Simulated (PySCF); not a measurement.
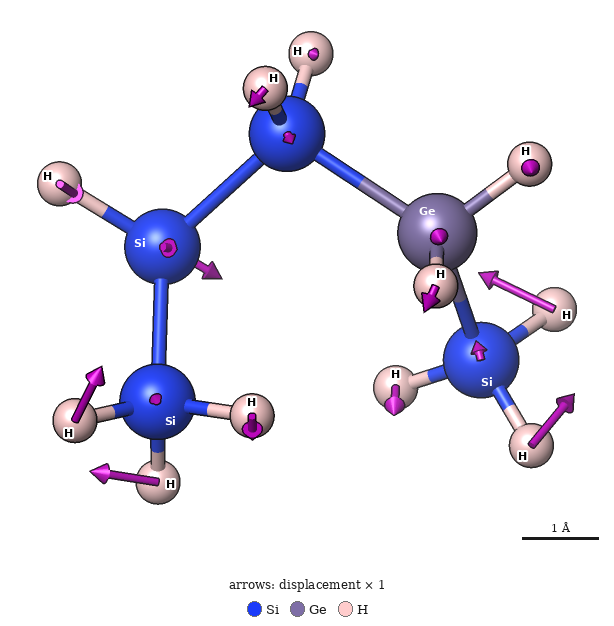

A relaxation of GeSi$_{4}$H$_{12}$. The starting structure is drawn; purple arrows show the displacements, at their true length. The two geometries are superimposed by the best rigid fit.

The picture is a ball-and-stick view, seen at a tilt.

The start comes from GFN2-xTB. Its atoms were then displaced at random by about 0.03 Å.

These are results of PBE0-D3(BJ)/def2-SVP geometry optimisation, gas phase in PySCF 2.14.0, density-fitted response routines, not measurements. 

**Which element moves most?**

Hydrogen: up to 1.16 Å, against 0.36 Å for silicon.

**Describe the change and its energy.**

The energy falls by 20.4 kcal/mol in 22 geometry steps. An H atom moves most after the best rigid fit: 1.16 Å. By element the largest moves are H 1.16 Å, Si 0.36 Å, Ge 0.31 Å. Near-neighbour distances that change, for instance: H–Si 1.614 → 1.497 Å, Si–Si 2.237 → 2.345 Å, H–Si 1.405 → 1.497 Å, H–Si 1.429 → 1.498 Å. Bond angles that change, for instance: Si–Ge–Si 121.9° → 108.2°, H–Ge–H 95.0° → 108.2°, H–Si–H 97.1° → 108.6°. Among other motions, groups turn about Si–Si by about 50°, Ge–Si by about 40°. The run took 5.8 min on 1 thread of Arm Neoverse V2, with other jobs on the host.
